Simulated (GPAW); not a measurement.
# MnGa5As6 (GaAs24x311 Mn2 nn): parallel and opposed starts

Aim: find out whether MnGa5As6 (GaAs24x311 Mn2 nn) carries moments, and which collinear order costs least.

Method: PBE; plane waves with GPAW's PAW setups, scalar-relativistic, in GPAW 26.7.0.

### Step 1. Starting point

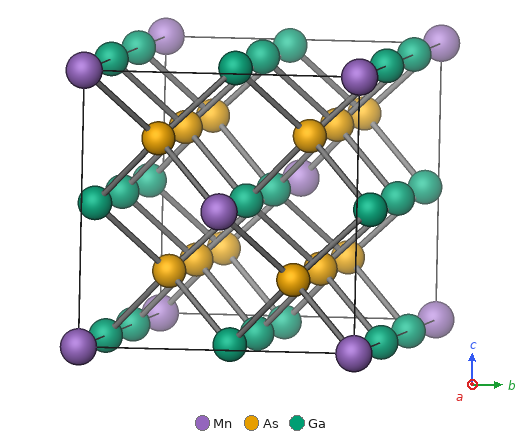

Start, viewed slightly off an axis; manganese purple, arsenic orange, gallium teal. Bonds to atoms that aren't drawn are left out. Some periodic images of atoms are drawn too.

The cell is a made-up one and need not be a known phase.

### Step 2. Run 1 (ferro ++)

Parallel moments need no larger cell; this start tests for a ferromagnetic state only.

File order1.py:

```python
import json
import numpy as np
from ase import Atoms
from ase.parallel import paropen, parprint
from gpaw import GPAW

atoms = Atoms(['Mn', 'As', 'Mn', 'As', 'Ga', 'As', 'Ga', 'As', 'Ga', 'As', 'Ga', 'As', 'Ga', 'As', 'Ga', 'As', 'Ga', 'As', 'Ga', 'As', 'Ga', 'As', 'Ga', 'As'],
    cell=[[16.959, 0.0, 0.0],
         [0.0, 5.653, 0.0],
         [0.0, 0.0, 5.653]],
    scaled_positions=[[0.0, 0.0, 0.0],
         [0.083333, 0.25, 0.25],
         [0.0, 0.5, 0.5],
         [0.083333, 0.75, 0.75],
         [0.166667, 0.0, 0.5],
         [0.25, 0.25, 0.75],
         [0.166667, 0.5, 0.0],
         [0.25, 0.75, 0.25],
         [0.333333, 0.0, 0.0],
         [0.416667, 0.25, 0.25],
         [0.333333, 0.5, 0.5],
         [0.416667, 0.75, 0.75],
         [0.5, 0.0, 0.5],
         [0.583333, 0.25, 0.75],
         [0.5, 0.5, 0.0],
         [0.583333, 0.75, 0.25],
         [0.666667, 0.0, 0.0],
         [0.75, 0.25, 0.25],
         [0.666667, 0.5, 0.5],
         [0.75, 0.75, 0.75],
         [0.833333, 0.0, 0.5],
         [0.916667, 0.25, 0.75],
         [0.833333, 0.5, 0.0],
         [0.916667, 0.75, 0.25]],
    pbc=True,
    magmoms=[4.5, 0.0, 4.5, 0.0, 0.0, 0.0, 0.0, 0.0, 0.0, 0.0, 0.0, 0.0, 0.0, 0.0, 0.0, 0.0, 0.0, 0.0, 0.0, 0.0, 0.0, 0.0, 0.0, 0.0])
atoms.calc = GPAW(mode={'name': 'pw', 'ecut': 450},
    xc='PBE',
    kpts={'size': (2, 5, 5), 'gamma': True},
    occupations={'name': 'fermi-dirac', 'width': 0.05},
    convergence={'density': 1e-05, 'energy': 1e-05},
    maxiter=200,
    mixer={'name': 'pulay', 'beta': 0.05, 'nmaxold': 6, 'weight': 50},
    symmetry={'tolerance': 1e-4},
    txt='order1.txt')
e = atoms.get_potential_energy(force_consistent=True)
res = {'free_energy': e, 'energy_sigma0': atoms.get_potential_energy(), 'fermi_energy': atoms.calc.get_fermi_level()}
res['moments'] = atoms.get_magnetic_moments().tolist()
res['total'] = atoms.get_magnetic_moment()
parprint('site moments (muB):', np.round(res['moments'], 3))
parprint(f"total moment: {res['total']:.3f} muB")
parprint(f'free energy: {e:.6f} eV')
atoms.calc.write('order1.gpw')
with paropen('results.json', 'w') as f:
    json.dump(res, f)
```

Launch:

```
$ OMP_NUM_THREADS=1 mpirun -n 4 gpaw python order1.py > order1.log
```

Numbers of over 12 decimals in the logs are rounded to 6 here.

The log of the run:

```text
site moments (muB): [ 3.609e+00 -6.300e-02  3.609e+00 -6.300e-02  3.100e-02  0.000e+00
  3.100e-02  0.000e+00  3.000e-03 -2.000e-03  3.000e-03 -2.000e-03
  1.000e-03 -2.000e-03  1.000e-03 -2.000e-03  3.000e-03  0.000e+00
  3.000e-03  0.000e+00  3.100e-02 -6.300e-02  3.100e-02 -6.300e-02]
total moment: 8.000 muB
free energy: -110.065649 eV

--- order1.txt ---
Input parameters:
  mode=PW(ecut=450),
  convergence={'density': 1e-05, 'energy': 1e-05},
  kpts=MonkhorstPack(size=(2, 5, 5), gamma=True),
  maxiter=200,
  mixer=Pulay(name='pulay', nmaxold=6, beta=0.05, weight=50, sigma=0.015, g_ss=None),
  occupations=Occupations(name='fermi-dirac', width=0.05),
  symmetry=Symmetry(tolerance=0.0001),
  xc=XC(name='PBE')

Diagonalizing LCAO Hamiltonian
Converting LCAO to pw mode
    .-----------------------------------------.
   /|                                         |
  / |  As            As            As         |
 *  |                                         |
 |  |       As            As            As    |
 |Mn|           Ga             Ga             |
 |  |   Ga    As      Ga    As      Ga    As  |
 |  .-----------------------------------------.
 | / As            As            As          /
 |/       Ga           Ga            Ga     /
 Mn------------Ga------------Ga------------*

Atoms  # Å, Bohr magnetons
|    | symbol |         x |        y |        z |    initial magnetic moments |
|----|--------|-----------|----------|----------|-----------------------------|
|  0 |     Mn |  0.000000 | 0.000000 | 0.000000 | ( 0.0000,  0.0000,  4.5000) |
|  1 |     As |  1.413244 | 1.413250 | 1.413250 | ( 0.0000,  0.0000,  0.0000) |
|  2 |     Mn |  0.000000 | 2.826500 | 2.826500 | ( 0.0000,  0.0000,  4.5000) |
|  3 |     As |  1.413244 | 4.239750 | 4.239750 | ( 0.0000,  0.0000,  0.0000) |
|  4 |     Ga |  2.826506 | 0.000000 | 2.826500 | ( 0.0000,  0.0000,  0.0000) |
|  5 |     As |  4.239750 | 1.413250 | 4.239750 | ( 0.0000,  0.0000,  0.0000) |
|  6 |     Ga |  2.826506 | 2.826500 | 0.000000 | ( 0.0000,  0.0000,  0.0000) |
|  7 |     As |  4.239750 | 4.239750 | 1.413250 | ( 0.0000,  0.0000,  0.0000) |
|  8 |     Ga |  5.652994 | 0.000000 | 0.000000 | ( 0.0000,  0.0000,  0.0000) |
|  9 |     As |  7.066256 | 1.413250 | 1.413250 | ( 0.0000,  0.0000,  0.0000) |
| 10 |     Ga |  5.652994 | 2.826500 | 2.826500 | ( 0.0000,  0.0000,  0.0000) |
| 11 |     As |  7.066256 | 4.239750 | 4.239750 | ( 0.0000,  0.0000,  0.0000) |
| 12 |     Ga |  8.479500 | 0.000000 | 2.826500 | ( 0.0000,  0.0000,  0.0000) |
| 13 |     As |  9.892744 | 1.413250 | 4.239750 | ( 0.0000,  0.0000,  0.0000) |
| 14 |     Ga |  8.479500 | 2.826500 | 0.000000 | ( 0.0000,  0.0000,  0.0000) |
| 15 |     As |  9.892744 | 4.239750 | 1.413250 | ( 0.0000,  0.0000,  0.0000) |
| 16 |     Ga | 11.306006 | 0.000000 | 0.000000 | ( 0.0000,  0.0000,  0.0000) |
| 17 |     As | 12.719250 | 1.413250 | 1.413250 | ( 0.0000,  0.0000,  0.0000) |
| 18 |     Ga | 11.306006 | 2.826500 | 2.826500 | ( 0.0000,  0.0000,  0.0000) |
| 19 |     As | 12.719250 | 4.239750 | 4.239750 | ( 0.0000,  0.0000,  0.0000) |
| 20 |     Ga | 14.132494 | 0.000000 | 2.826500 | ( 0.0000,  0.0000,  0.0000) |
| 21 |     As | 15.545756 | 1.413250 | 4.239750 | ( 0.0000,  0.0000,  0.0000) |
| 22 |     Ga | 14.132494 | 2.826500 | 0.000000 | ( 0.0000,  0.0000,  0.0000) |
| 23 |     As | 15.545756 | 4.239750 | 1.413250 | ( 0.0000,  0.0000,  0.0000) |

Unit cell  # Å
| periodic |         x |        y |        z |   lengths |    angles |
|----------|-----------|----------|----------|-----------|-----------|
|      yes | 16.959000 | 0.000000 | 0.000000 | 16.959000 | 90.000000 |
|      yes |  0.000000 | 5.653000 | 0.000000 |  5.653000 | 90.000000 |
|      yes |  0.000000 | 0.000000 | 5.653000 |  5.653000 | 90.000000 |

Number of symmetries: 8

BZ-sampling:
  Number of BZ points: 50
  Number of IBZ points: 12

  Monkhorst-Pack size: [2, 5, 5]
  Monkhorst-Pack shift: [0.25, 0.0, 0.0]

K-points  # in reciprocal-cell coordinates
|     |                                coordinates |     weight |
|-----|--------------------------------------------|------------|
|   0 | (  0.00000000,   0.00000000,   0.00000000) | 0.02000000 |
|   1 | (  0.00000000,   0.20000000,   0.00000000) | 0.08000000 |
|   2 | (  0.00000000,   0.20000000,   0.20000000) | 0.08000000 |
|   3 | (  0.00000000,   0.40000000,   0.00000000) | 0.08000000 |
|   4 | (  0.00000000,   0.40000000,   0.20000000) | 0.16000000 |
|   5 | (  0.00000000,   0.40000000,   0.40000000) | 0.08000000 |
|   6 | (  0.50000000,   0.00000000,   0.00000000) | 0.02000000 |
|   7 | (  0.50000000,   0.20000000,   0.00000000) | 0.08000000 |
|   8 | (  0.50000000,   0.20000000,   0.20000000) | 0.08000000 |
|   9 | (  0.50000000,   0.40000000,   0.00000000) | 0.08000000 |
| ... |                                            |            |
|  11 | (  0.50000000,   0.40000000,   0.40000000) | 0.08000000 |

Plane wave coefficients: 11769
Cutoff: 450.000000 eV

Spin-components: 2 (collinear spins)
Bands:           82
Projectors:      122
Spin-degeneracy: 1
Datatype:        complex128

Parallelization:
  kpt:    4
  domain: 1
  band:   1

Density:
  Valence electrons: 120.0
  Components: 2
  Grid points: [84 28 28]
  Charge: 0.0  # |e|

Potential:
  Grid points: [84 28 28]

species:
  Mn:
    name:    Manganese
    Z:       25.0
    valence: 15
    core:    10
    charge:  0.0  # [|e|]
    compensation charges:
      type: gauss
      rc: 0.38  # [Å]
      lmax: 2
    cutoffs:
      filter: 2.14  # [Å]
      core: 0.86  # [Å]
    projectors
    | kind |    occ | energy [eV] | rcut [Å] |
    |------|--------|-------------|----------|
    |   3s |  2.000 |     -85.859 |    1.275 |
    |   4s |  2.000 |      -5.106 |    1.275 |
    |   3p |  6.000 |     -54.597 |    1.281 |
    |   4p |  0.000 |      -1.371 |    1.281 |
    |   3d |  5.000 |      -6.771 |    1.138 |
    |    d |        |      20.441 |    1.138 |

    Using partial waves for Mn as LCAO basis

  As:
    name:    Arsenic
    Z:       33.0
    valence: 5
    core:    28
    charge:  0.0  # [|e|]
    compensation charges:
      type: gauss
      rc: 0.33  # [Å]
      lmax: 2
    cutoffs:
      filter: 1.87  # [Å]
      core: 2.96  # [Å]
    projectors
    | kind |    occ | energy [eV] | rcut [Å] |
    |------|--------|-------------|----------|
    |   4s |  2.000 |     -14.487 |    1.058 |
    |   4p |  3.000 |      -5.196 |    1.058 |
    |    s |        |      12.725 |    1.058 |
    |    p |        |      22.016 |    1.058 |
    |    d |        |       0.000 |    1.058 |

    Using partial waves for As as LCAO basis

  Ga:
    name:    Gallium
    Z:       31.0
    valence: 3
    core:    28
    charge:  0.0  # [|e|]
    compensation charges:
      type: gauss
      rc: 0.37  # [Å]
      lmax: 2
    cutoffs:
      filter: 2.06  # [Å]
      core: 4.17  # [Å]
    projectors
    | kind |    occ | energy [eV] | rcut [Å] |
    |------|--------|-------------|----------|
    |   4s |  2.000 |      -8.945 |    1.164 |
    |   4p |  1.000 |      -2.580 |    1.164 |
    |    s |        |      18.266 |    1.164 |
    |    p |        |      24.631 |    1.164 |
    |    d |        |       0.000 |    1.164 |

    Using partial waves for Ga as LCAO basis

Reference energy: -1329910.574637  # eV

eigensolver:
  PPCG
  Converge bands: occupied
  niter=2

density mixing:
  Pulay-Mixer
  Linear mixing parameters: 0.05
  Old densities: 6
  Fourier metric: weight=50, sigma=0.015

occupation numbers:
  Fermi-Dirac:
    width: 0.0500  # eV

poisson solver:
  ecut: 3600.000000  # eV

xc functional:
  name: PBE with 2 nearest neighbor stencil

convergence criteria:
- Maximum integral of absolute [dens]ity change: 1e-05 electrons / valence electron
- Maximum [total energy] change in last 3 cyles: 1e-05 eV / valence electron
- Maximum integral of absolute [eigenst]ate change: 4e-08 eV^2 / valence electron
maximum number of iterations: 200

SCF iterations
|iter     |      energy | eigst |  dens |  magmom |
|---------|-------------|-------|-------|---------|
|iter:   1|       0s | -110.831917 | -0.01 |       |  +9.0178|
|iter:   2|       8s | -110.604614 | -1.61 | -0.93 |  +8.9671|
|iter:   3|      16s | -110.226542 | -2.02 | -0.97 |  +8.8420|
|iter:   4|      25s | -109.986019 | -1.53 | -1.05 |  +8.4571|
|iter:   5|      33s | -109.990496 | -2.43 | -1.32 |  +8.3589|
|iter:   6|      41s | -110.103681 | -2.50 | -1.43 |  +8.1348|
|iter:   7|      50s | -110.048402 | -2.90 | -1.70 |  +8.1185|
|iter:   8|      58s | -110.057071 | -2.90 | -1.84 |  +7.9980|
|iter:   9|      66s | -110.054420 | -3.69 | -2.37 |  +8.0212|
|iter:  10|      74s | -110.055628 | -4.41 | -2.46 |  +8.0032|
|iter:  11|      82s | -110.056002 | -5.07 | -2.71 |  +8.0022|
|iter:  12|      91s | -110.056383c| -5.25 | -2.83 |  +8.0002|
|iter:  13|      99s | -110.056611c| -5.50 | -3.00 |  +7.9975|
|iter:  14|     107s | -110.056718c| -5.83 | -3.11 |  +7.9969|
|iter:  15|     115s | -110.056758c| -6.30 | -3.22 |  +7.9968|
|iter:  16|     123s | -110.056792c| -6.36 | -3.28 |  +7.9971|
|iter:  17|     131s | -110.056811c| -6.44 | -3.37 |  +7.9977|
|iter:  18|     139s | -110.056815c| -7.02 | -3.48 |  +7.9992|
|iter:  19|     144s | -110.056817c| -7.59c| -3.66 |  +7.9995|
|iter:  20|     152s | -110.056836c| -6.07 | -3.71 |  +8.0000|
|iter:  21|     160s | -110.056836c| -7.55c| -4.25 |  +8.0000|
|iter:  22|     165s | -110.056837c| -7.89c| -4.27 |  +8.0001|
|iter:  23|     169s | -110.056837c| -7.90c| -4.40 |  +8.0001|
|iter:  24|     178s | -110.056838c| -7.74c| -4.50 |  +8.0001|
|iter:  25|     182s | -110.056838c| -8.81c| -4.91 |  +8.0001|
|iter:  26|     186s | -110.056838c| -8.90c| -4.95 |  +8.0001|
|iter:  27|     191s | -110.056838c| -8.88c| -4.98 |  +8.0001|
|iter:  28|     196s | -110.056838c| -8.93c| -5.10c|  +8.0001|

Converged in 28 steps
Energy contributions relative to reference atoms: (reference = -1329910.574637)

Energy contributions:
  Kinetic:         307.585929
  Coulomb:        -273.332161
  Zero:              0.489302
  External:          0.000000
  Xc:             -144.791097
  Entropy:          -0.017622
  Spinorbit:         0.000000
  ----------------------------
  Free energy:    -110.065649
  Extrapolated:   -110.056838

dipole moment: (-76.043833, -84.858894, -84.858894)  # |e|*Ang

Total magnetic moment: (0.000000, 0.000000, 8.000113)

Local magnetic moments
|        x |        y |         z |
|----------|----------|-----------|
| 0.000000 | 0.000000 |  3.609312 |  # Mn   0
| 0.000000 | 0.000000 | -0.062955 |  # As   1
| 0.000000 | 0.000000 |  3.609312 |  # Mn   2
| 0.000000 | 0.000000 | -0.062955 |  # As   3
| 0.000000 | 0.000000 |  0.030736 |  # Ga   4
| 0.000000 | 0.000000 |  0.000254 |  # As   5
| 0.000000 | 0.000000 |  0.030736 |  # Ga   6
| 0.000000 | 0.000000 |  0.000254 |  # As   7
| 0.000000 | 0.000000 |  0.003162 |  # Ga   8
| 0.000000 | 0.000000 | -0.001905 |  # As   9
| 0.000000 | 0.000000 |  0.003162 |  # Ga  10
| 0.000000 | 0.000000 | -0.001905 |  # As  11
| 0.000000 | 0.000000 |  0.001106 |  # Ga  12
| 0.000000 | 0.000000 | -0.001905 |  # As  13
| 0.000000 | 0.000000 |  0.001106 |  # Ga  14
| 0.000000 | 0.000000 | -0.001905 |  # As  15
| 0.000000 | 0.000000 |  0.003162 |  # Ga  16
| 0.000000 | 0.000000 |  0.000254 |  # As  17
| 0.000000 | 0.000000 |  0.003162 |  # Ga  18
| 0.000000 | 0.000000 |  0.000254 |  # As  19
| 0.000000 | 0.000000 |  0.030736 |  # Ga  20
| 0.000000 | 0.000000 | -0.062955 |  # As  21
| 0.000000 | 0.000000 |  0.030736 |  # Ga  22
| 0.000000 | 0.000000 | -0.062955 |  # As  23

Fermi level: 4.922
Eigenvalues  # (at kpt = [0.000, 0.000, 0.000])
| band index |      eig [eV] | occ [0-1] |      eig [eV] | occ [0-1] |
|------------|---------------|-----------|---------------|-----------|
|          0 |       -76.364 |     1.000 |       -72.377 |     1.000 |
|        ... |               |           |               |           |
|         52 |         3.031 |     1.000 |         4.085 |     1.000 |
|         53 |         3.031 |     1.000 |         4.228 |     1.000 |
|         54 |         3.069 |     1.000 |         4.515 |     1.000 |
|         55 |         3.096 |     1.000 |         4.515 |     1.000 |
|         56 |         3.096 |     1.000 |         5.241 |     0.002 |
|         57 |         3.200 |     1.000 |         5.374 |     0.000 |
|         58 |         3.593 |     1.000 |         5.443 |     0.000 |
|         59 |         3.990 |     1.000 |         5.443 |     0.000 |
|         60 |         3.990 |     1.000 |         6.069 |     0.000 |
|         61 |         4.347 |     1.000 |         6.074 |     0.000 |
|         62 |         4.347 |     1.000 |         6.170 |     0.000 |
|         63 |         5.485 |     0.000 |         6.180 |     0.000 |
|         64 |         5.825 |     0.000 |         6.287 |     0.000 |
|         65 |         5.997 |     0.000 |         6.400 |     0.000 |
|         66 |         5.997 |     0.000 |         6.529 |     0.000 |
|        ... |               |           |               |           |
|         81 |         8.292 |     0.000 |         8.575 |     0.000 |

No gap
No difference between direct/indirect transitions
```

Wall time 3.6 min (4 MPI ranks of AMD EPYC 7B13 (Zen 3), shared host); peak memory 1.9 GiB.

Spin moment in the augmentation sphere by atom:

```tsv
atom	spin moment in the augmentation sphere (μB)
Mn1	3.61
As2	-0.06
Mn3	3.61
As4	-0.06
Ga5	0.03
As6	0.00
Ga7	0.03
As8	0.00
Ga9	0.00
As10	0.00
Ga11	0.00
As12	0.00
Ga13	0.00
As14	0.00
Ga15	0.00
As16	0.00
Ga17	0.00
As18	0.00
Ga19	0.00
As20	0.00
Ga21	0.03
As22	-0.06
Ga23	0.03
As24	-0.06
```

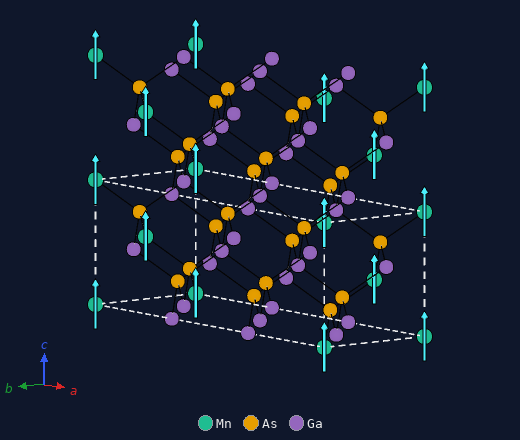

Spin moment in the augmentation sphere as arrows, the longest 3.61 μB. Up and down stand for the sign. Arrows give size and sign along the axis of quantisation, drawn up and down the page. Bonds to atoms that aren't drawn are left out. 1×1×2 cells are drawn. Some periodic images of atoms are drawn too.

This step gave:

```
magnetization : 8.000 μB
final state   : ferromagnetic
```

After 28 cycles the largest moment stands at 3.61 μB.

[end of part 1 of 2]

[Logs and program files are shortened in this print: banners, set-up blocks, solver, clock and traceback lines can be left out without a mark of their own.]

[Logs are printed without paths, hosts, clocks, repeated set-up lines and the standing remarks that a program may print on its own settings, such as how far it seeks lower states.]

[Hosts, paths, dates, database ids (printed as entryN), source tags and the programs' standing remarks are cut or masked in the printed files.]

[Where a cell is said to come from a database of computed structures, the database is the Materials Project.]
